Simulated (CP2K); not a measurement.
**F2HSn (SMILES [F][SnH][F]): IPEA1-xTB**

What is the vertical electron affinity of F2HSn at IPEA1-xTB? 

Program for the calculation: CP2K 2026.2.

## 1. The system as given

The species is F2HSn (4 atoms), typed as a doublet with charge 0. As SMILES, `[F][SnH][F]`. Geometry: a rough force-field guess.

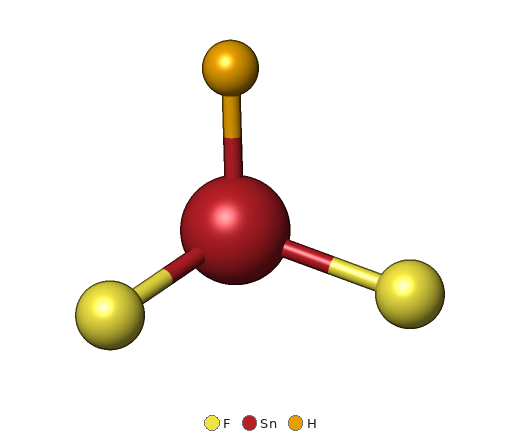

The structure, seen from a chosen angle (fluorine yellow, tin red, hydrogen amber).

## 2. The energy at IPEA1-xTB

job.inp reads:

```
&GLOBAL
    PROJECT job
    RUN_TYPE ENERGY
    PRINT_LEVEL MEDIUM
&END GLOBAL

&FORCE_EVAL
    METHOD Quickstep
    &DFT
        MULTIPLICITY 2
        UKS T
        &QS
            METHOD XTB
            EPS_DEFAULT 1.0E-10
            &XTB
                GFN_TYPE TBLITE
                &TBLITE
                    METHOD IPEA1
                &END TBLITE
                CHECK_ATOMIC_CHARGES F
            &END XTB
        &END QS
        &POISSON
            PERIODIC NONE
            POISSON_SOLVER ANALYTIC
        &END POISSON
        &SCF
            SCF_GUESS ATOMIC
            EPS_SCF 1.0E-06
            MAX_SCF 150
            ADDED_MOS 2
            &DIAGONALIZATION
                ALGORITHM STANDARD
            &END DIAGONALIZATION
            &MIXING
                METHOD DIRECT_P_MIXING
                ALPHA 0.4
            &END MIXING
            &SMEAR ON
                METHOD FERMI_DIRAC
                ELECTRONIC_TEMPERATURE [K] 300
            &END SMEAR
        &END SCF
        &PRINT
            &MOMENTS
                PERIODIC F
                REFERENCE COM
                MAX_MOMENT 1
            &END MOMENTS
            &MO ON
                ENERGIES T
                OCCUPATION_NUMBERS T
                NDIGITS 6
                &EACH
                    QS_SCF 0
                &END EACH
                ADD_LAST NUMERIC
            &END MO
            &HIRSHFELD OFF
            &END HIRSHFELD
        &END PRINT
    &END DFT
    &SUBSYS
        &CELL
            ABC 11.1 13.1 12.7
            PERIODIC NONE
        &END CELL
        &COORD
            F      0.674300    -1.360000     1.100000
            Sn    -0.462600    -0.018600     0.133500
            F      0.295500     1.751800     0.311800
            H     -0.451700    -0.433500    -1.565500
        &END COORD
        &TOPOLOGY
            &CENTER_COORDINATES
            &END CENTER_COORDINATES
        &END TOPOLOGY
    &END SUBSYS
&END FORCE_EVAL
```

On the command line:

```
$ OMP_NUM_THREADS=1 cp2k.psmp -i job.inp -o job.out
```

Standard output:

```text
CP2K| version string:                                       CP2K version 2026.2
 CP2K| Input file name                                                   job.inp

 GLOBAL| Basis set file name                                           BASIS_SET
 GLOBAL| Potential file name                                           POTENTIAL
 GLOBAL| Coordinate file name                                      __STD_INPUT__
 GLOBAL| Method name                                                        CP2K
 GLOBAL| Project name                                                        job
 GLOBAL| Run type                                                         ENERGY
 GLOBAL| FFT library                                                       FFTW3
 GLOBAL| Diagonalization library                                       ScaLAPACK
 GLOBAL| Global print level                                               MEDIUM
 GLOBAL| Total number of message passing processes                             1
 GLOBAL| Number of threads for this process                                    1
 GLOBAL| CPU model name                                                  UNKNOWN

[... 49 lines left out ...]
 xTB| tblite SCC mixer max weight:                                     1.000E+05
[... 127 lines left out ...]
  Step     Update method      Time    Convergence         Total energy    Change
[... 96 lines left out ...]
  Core Hamiltonian energy:                                    -13.77308316128632
[... 1 line left out ...]
  Electrostatic energy:                                         0.04150998161340
[... 1 line left out ...]
  Non-self consistent dispersion energy:                       -0.00060623464296
[... 2 lines left out ...]
  Fermi energy:                                                -0.43279416639466
[... 2 lines left out ...]
  Total energy (extrapolated to T->0):                        -13.73029925847737
[... 11 lines left out ...]
 TB_DIPOLE| Ref. Point [Bohr]       9.84526978      12.06500560      12.93195354
[... 1 line left out ...]
 TB_DIPOLE| Moment [Debye]         -2.27175797      -0.57953744      -2.24450209
[... 54 lines left out ...]
 dbcsr_finalize                    2415 10.2    0.006    0.006    0.019    0.019
[... 2 lines left out ...]
 -------------------------------------------------------------------------------
```

Wall time 0.49 s (1 thread of Arm Neoverse V1, shared host).

## 3. The singlet anion, same level

gas.inp reads:

```
&GLOBAL
  PROJECT gas
  RUN_TYPE ENERGY
  PRINT_LEVEL MEDIUM
&END GLOBAL
&FORCE_EVAL
  METHOD QUICKSTEP
  &DFT
    CHARGE -1
    MULTIPLICITY 1
    &QS
      METHOD XTB
      EPS_DEFAULT 1.0E-10
      &XTB
        GFN_TYPE TBLITE
        &TBLITE
          METHOD IPEA1
        &END TBLITE
        CHECK_ATOMIC_CHARGES F
      &END XTB
    &END QS
    &POISSON
      PERIODIC NONE
      POISSON_SOLVER ANALYTIC
    &END POISSON
    &SCF
      SCF_GUESS ATOMIC
      EPS_SCF 1.0E-06
      MAX_SCF 150
      ADDED_MOS 4
      &DIAGONALIZATION
        ALGORITHM STANDARD
      &END DIAGONALIZATION
      &MIXING
        METHOD DIRECT_P_MIXING
        ALPHA 0.4
      &END MIXING
      &SMEAR ON
        METHOD FERMI_DIRAC
        ELECTRONIC_TEMPERATURE [K] 300
      &END SMEAR
    &END SCF
    &PRINT
      &MOMENTS
        PERIODIC F
        REFERENCE COM
        MAX_MOMENT 1
      &END MOMENTS
      &MO ON
        ENERGIES T
        OCCUPATION_NUMBERS T
        NDIGITS 6
        &EACH
          QS_SCF 0
        &END EACH
        ADD_LAST NUMERIC
      &END MO
      &HIRSHFELD OFF
      &END HIRSHFELD
    &END PRINT
  &END DFT
  &SUBSYS
    &CELL
      ABC [angstrom] 11.1 13.1 12.7
      PERIODIC NONE
    &END CELL
    &COORD
      F      0.674300    -1.360000     1.100000
      Sn    -0.462600    -0.018600     0.133500
      F      0.295500     1.751800     0.311800
      H     -0.451700    -0.433500    -1.565500
    &END COORD
    &TOPOLOGY
      &CENTER_COORDINATES
      &END CENTER_COORDINATES
    &END TOPOLOGY
  &END SUBSYS
&END FORCE_EVAL
```

On the command line:

```
$ OMP_NUM_THREADS=1 cp2k.psmp -i gas.inp -o gas.out
```

Standard output:

```text
CP2K| version string:                                       CP2K version 2026.2
 CP2K| Input file name                                                   gas.inp

 GLOBAL| Basis set file name                                           BASIS_SET
 GLOBAL| Potential file name                                           POTENTIAL
 GLOBAL| Coordinate file name                                      __STD_INPUT__
 GLOBAL| Method name                                                        CP2K
 GLOBAL| Project name                                                        gas
 GLOBAL| Run type                                                         ENERGY
 GLOBAL| FFT library                                                       FFTW3
 GLOBAL| Diagonalization library                                       ScaLAPACK
 GLOBAL| Global print level                                               MEDIUM
 GLOBAL| Total number of message passing processes                             1
 GLOBAL| Number of threads for this process                                    1
 GLOBAL| CPU model name                                                  UNKNOWN

[... 48 lines left out ...]
 xTB| tblite SCC mixer min weight:                                     1.000E+00
[... 1 line left out ...]
 xTB| tblite SCC mixer weight factor:                                  1.000E-02
[... 136 lines left out ...]
  *** SCF run converged in    15 steps ***
[... 2 lines left out ...]
  Repulsive potential energy:                                   0.00717611130827
[... 1 line left out ...]
  Self-consistent dispersion energy:                            0.00000000000000
[... 2 lines left out ...]
  Electronic entropic energy:                                  -0.00000000000000
[... 2 lines left out ...]
  Total energy:                                               -14.04999844401086
[... 11 lines left out ...]
 TB_DIPOLE| Dipole type                                             non-periodic
[... 1 line left out ...]
 TB_DIPOLE| Moment [a.u.]          -1.13264539      -0.05409186      -0.15010535
[... 1 line left out ...]
 TB_DIPOLE| Derivative [a.u.]       0.00000000       0.00000000       0.00000000
[... 46 lines left out ...]
 -------------------------------------------------------------------------------
```

Wall time 0.26 s (1 thread of Arm Neoverse V1, shared host).

## 4. Summary of results

Level: IPEA1-xTB.

```
                                                quantity         value
                             doublet F2HSn: total energy  -13.73030 Eh
doublet F2HSn: dipole moment (from atomic charges alone)        3.25 D
       doublet F2HSn: HOMO energy (highest over α and β)     -12.03 eV
        doublet F2HSn: LUMO energy (lowest over α and β)     -11.52 eV
                             singlet anion: total energy  -14.05000 Eh
                              singlet anion: HOMO energy      -6.00 eV
                              singlet anion: LUMO energy       0.05 eV
                            singlet anion: HOMO–LUMO gap       6.05 eV
       vertical electron affinity (to the singlet anion)      8.699 eV
```

**Reading.** At fixed nuclei the extra electron is bound by 8.70 eV (839 kJ/mol). No empirical shift is applied, and without it xTB methods put this difference several eV too high. Mulliken charges (doublet F2HSn) run from -0.26 on F1 to +0.39 on Sn2.
